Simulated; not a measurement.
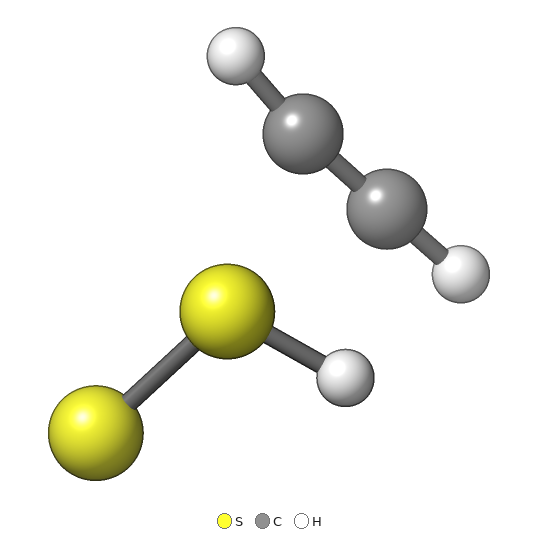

State: charge +1, singlet. The computed structure is the end point of a PBE-D4/def2-SVP optimisation. No frequency run is at hand to confirm it as a minimum. Method: RKS PBE-D4/def2-SVP.

Predict the main results.

The species is C₂H₃S₂⁺.
- dispersion correction: −13.7 kJ/mol

The run behind this (7 atoms in its input) needed 18 s of wall time on 2 threads of Arm Neoverse V2. The host was shared, so the time is rough. The program was a development build.
